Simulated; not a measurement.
## Electronic structure of CH$_{6}$Si···NH$_{3}$ in real space

The calculation's input:

```
crystal:
  periodic: [false, false, false]
  atoms:
    - { symbol: Si, position_ang: [-0.050427, 0.159655, -0.009998] }
    - { symbol: H, position_ang: [-0.225016, 0.094725, 1.449521] }
    - { symbol: H, position_ang: [1.398238, 0.252385, -0.324468] }
    - { symbol: C, position_ang: [-0.969516, 1.661389, -0.680311] }
    - { symbol: H, position_ang: [-2.051722, 1.518345, -0.587085] }
    - { symbol: H, position_ang: [-0.704427, 2.566473, -0.123274] }
    - { symbol: H, position_ang: [-0.743167, 1.837501, -1.738154] }
    - { symbol: H, position_ang: [-0.615839, -1.074777, -0.620009] }
    - { symbol: "N", position_ang: [1.325936, -2.180856, 1.350861] }
    - { symbol: H, position_ang: [0.839255, -2.549202, 0.541751] }
    - { symbol: H, position_ang: [2.149948, -1.690135, 1.022002] }
    - { symbol: H, position_ang: [0.707539, -1.485501, 1.799464] }
basis:
  gaussian: { orbitals: "6-31G*" }
hamiltonian:
  xc: pbe0
relax:
  f_tol: 0.03
  max_steps: 50
output:
  orbitals: {}
```

Run with:

```sh
dft run input.yaml --threads 1 --pin off --max-ram 2048MiB --backend cpu --events-out ev --progress --plain --runs-dir out
```

The fields are those of the run's last geometry, not of the input's.

Computed with RKS PBE0/6-31G* in the program.

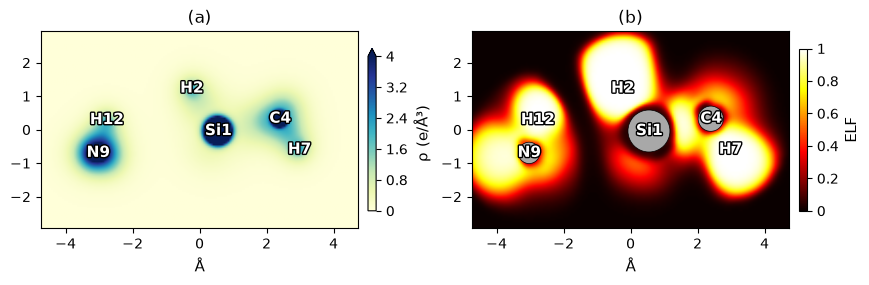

Figure 1. (a) electron density; (b) ELF on the plane of atoms Si1, C4 and H7. Grey discs cover the atomic cores in the ELF map.

Describe what can be read from this map.

The section cuts through Si, H, C and N sites. Si1···N9 (3.64 Å): the density falls to about 0.04 e/Å³ on the way; the ELF dips to about 0 between them; a weak contact between the two molecules. C–Si (1.88 Å): ρ is about 0.94 e/Å³ halfway; the ELF peaks at about 0.95 between the atoms: localised, covalent bonding. N–H (1.02 Å): the density is about 2.8 e/Å³ at the midpoint; the ELF climbs to about 1 towards the hydrogen, as it does in any bond to H: an ordinary covalent bond to hydrogen. C–H (1.09 Å): the density is about 1.9 e/Å³ at the midpoint; the ELF climbs to about 1 towards the hydrogen: an ordinary covalent bond to hydrogen. Si–H (1.49 Å): ρ at the midpoint is about 0.76 e/Å³; the ELF climbs to about 1 towards the hydrogen. The ELF also peaks beside N9, away from the bonds: lone-pair regions.

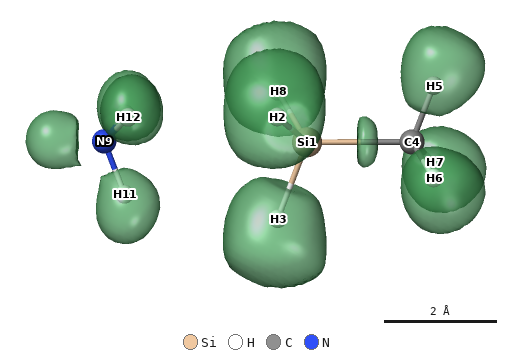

Figure 2. Isosurface of the electron localisation function at 0.9 (green), seen from one side. Core shells and regions of very low density are left out.

Identify the bonds, lone pairs and shells in this picture.

At this value the surface marks out one region between bonded C–Si atoms (shared pairs), nine regions around hydrogen nuclei and one lobe on N, pointing away from the bonds (lone pairs).

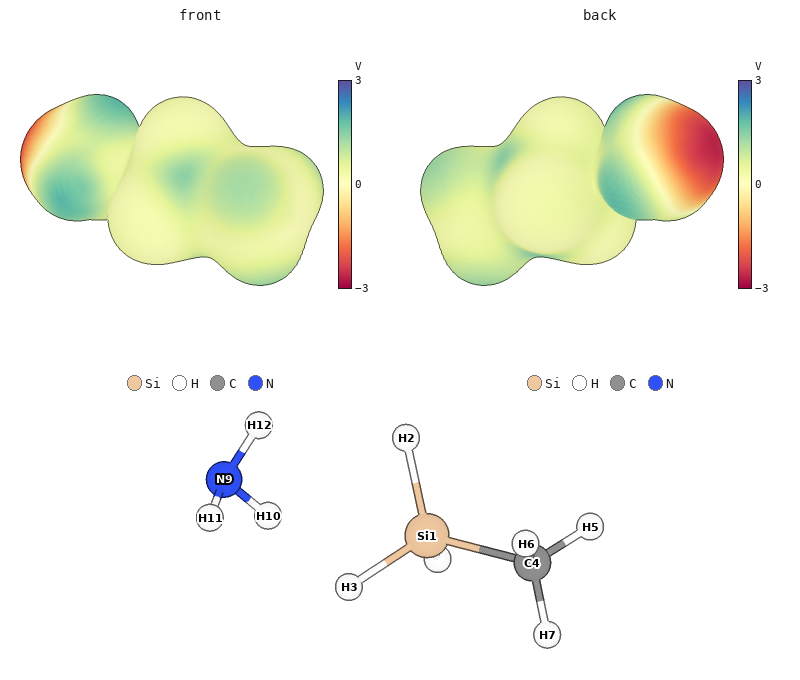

Figure 3. The molecular electrostatic potential painted on the density surface at 0.004 e/bohr³, seen from the front and from behind; red is negative and blue positive. The bare structure is drawn below in the same view.

Describe the electrostatic potential map.

The most negative region (about −2.6 V) lies over N9, the most positive (about +1.8 V) over H10, H11 and H12. N9 is a likely acceptor of a hydrogen bond.

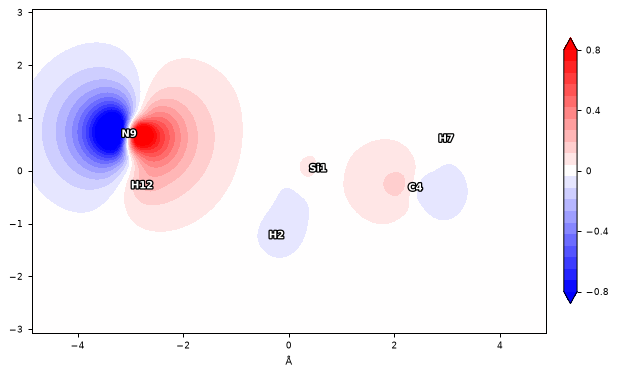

Figure 4. The HOMO on the plane of atoms H2, Si1 and C4 (values in Å⁻³ᐟ²; the overall sign is arbitrary).

Where does this orbital lie, and at what energy?

By Hirshfeld shares it lies mainly on N9 (about 80 %); largely a lone pair of N9. Its energy is −7.24 eV.

Cost: the PBE0/6-31G* relaxation behind this (12 atoms in its input) needed 7.7 s of wall time on one thread of AMD EPYC 9R45 (Zen 5), with a peak memory of 0.15 GiB. The host was shared, so the time is rough. The program was a development build.
